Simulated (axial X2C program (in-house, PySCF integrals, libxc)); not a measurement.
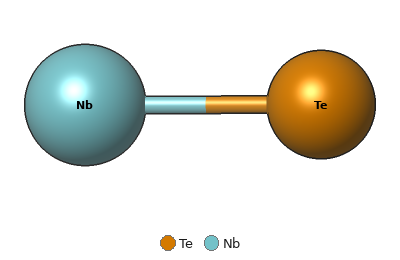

The molecule at the reference distance of 2.490 Å.

TeNb⁺: relativistic diatomic calculation

System: TeNb⁺, single determinant with M_S = 1 and |Λ| = 0.
Method: HF, spin-free X2C-1e, Te dyall-cv3z, Nb dyall-cv3z (cores contracted) (axial X2C program (in-house, PySCF integrals, libxc)).

**The input**
```
{"zs": [52, 41], "q": 1, "bas": ["dyall-cv3z", "dyall-cv3z"], "levels": ["PBE0", "HF", "PBE50"], "cc": true, "r0": 2.53, "thr": -1.0, "nmax": 90, "npts": 10, "nst": 2, "ntry": 6}
```

The line is the task of a batch: nuclear charges, charge, bases, the levels to run, a first guess of the distance and further settings. This report covers HF without spin-orbit coupling. The log is that of the reference distance 2.49 Å.

Hardware: 1 thread of Arm Neoverse V2, 24 GiB of memory available, shared host.

Launched within a batch (the task file carries these settings):
```bash
python <driver script> task.json out
```

**The program's output**
```
spin-free X2C-1e  HF
basis functions 278  fitting functions 1332  grid points 5801
iter        total energy     max residual
   1     -10607.982597464     3.62e-01
   2     -10608.022038794     2.38e-02
   3     -10608.028374454     7.89e-02
   4     -10608.034580881     3.64e-02
   5     -10608.040228311     2.64e-02
   6     -10608.041401944     1.65e-02
   7     -10608.042039584     1.08e-03
   8     -10608.042080682     1.39e-03
   9     -10608.042092193     3.50e-04
  10     -10608.042093904     1.44e-04
  11     -10608.042094178     7.00e-05
  12     -10608.042094204     1.48e-05
  13     -10608.042094208     9.64e-06
  14     -10608.042094208     1.76e-06
converged
one-electron -15478.78581963  Coulomb 4710.28488663  exact exchange -292.63586550  xc functional 0.00000000  nuclear repulsion 453.09470429
correlated 10  virtual 344  natural virtual 90  E(MP2) -0.175072359  MP2 remainder -0.006846917
iter   CCSD correlation   residual
   1     -0.183721300   1.40e-01
   2     -0.192184602   8.86e-02
   3     -0.199410685   6.25e-02
   4     -0.204362641   3.74e-02
   5     -0.205394502   1.25e-02
   6     -0.205739835   5.67e-03
   7     -0.205843941   2.89e-03
   8     -0.205830401   1.19e-03
   9     -0.205840469   4.83e-04
  10     -0.205844464   2.13e-04
  11     -0.205845378   1.03e-04
  12     -0.205845787   4.92e-05
  13     -0.205844956   2.52e-05
  14     -0.205845298   1.35e-05
  15     -0.205845615   7.21e-06
  16     -0.205845937   4.04e-06
  17     -0.205846053   1.62e-06
  18     -0.205846073   6.63e-07
  19     -0.205846083   3.11e-07
(T) -0.013201117964956223  T1 0.1205  D1 0.2114  max T2 0.111
```

**The points of the curve**

| R (Å) | E (hartree) | dipole (D; origin at the first atom, positive when the second is positive) | highest filled (eV) | lowest empty (eV) |
| --- | --- | --- | --- | --- |
| 2.341 | −10608.019421 | 11.72 | −14.44 | −5.24 |
| 2.415 | −10608.032851 | 11.73 | −14.29 | −5.13 |
| 2.490 | −10608.042094 | 11.70 | −14.12 | −5.04 |
| 2.577 | −10608.049006 | 11.63 | −13.93 | −4.95 |
| 2.664 | −10608.052933 | 11.57 | −13.75 | −4.92 |

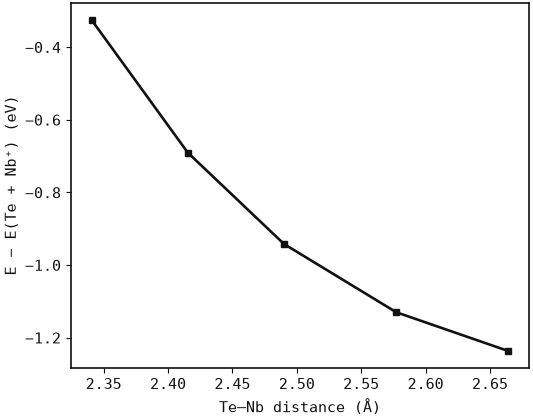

Energy at 5 bond lengths, for one set of occupations held fixed; the line joins the points. The lowest point is at 2.66 Å, the end of the range, so no minimum is bracketed. The lowest point lies 1.24 eV below Te + Nb⁺.

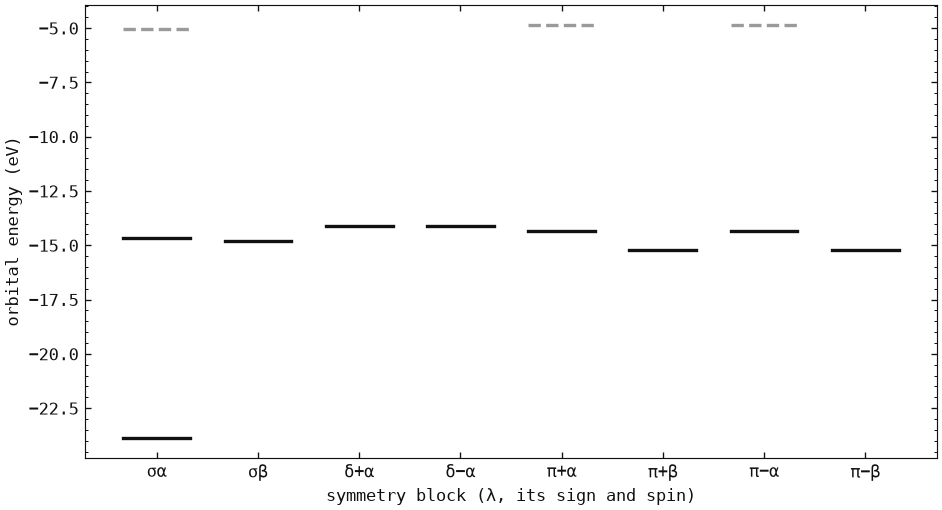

Orbital energies near the frontier at 2.49 Å, filled (solid) and empty (dashed); a label such as π−α means λ = −1 and α spin. The highest filled orbital (δ−α; 100 % Nb d) lies at −14.12 eV, the lowest empty one (σα; 69 % Nb s, 15 % Nb d) at −5.04 eV.

**Results in brief**

- outcome: converged
- largest ⟨S²⟩ along the curve: 3.64
- wall time: 7.7 s
- peak memory: 0.78 GiB

**Notes**

Hartree–Fock lacks correlation, so it usually binds too weakly. ⟨S²⟩ reaches 3.64 where a pure state of this multiplicity has 2.00, so the determinant is spin-contaminated. Limits: 5 of the 10 points asked for were kept.
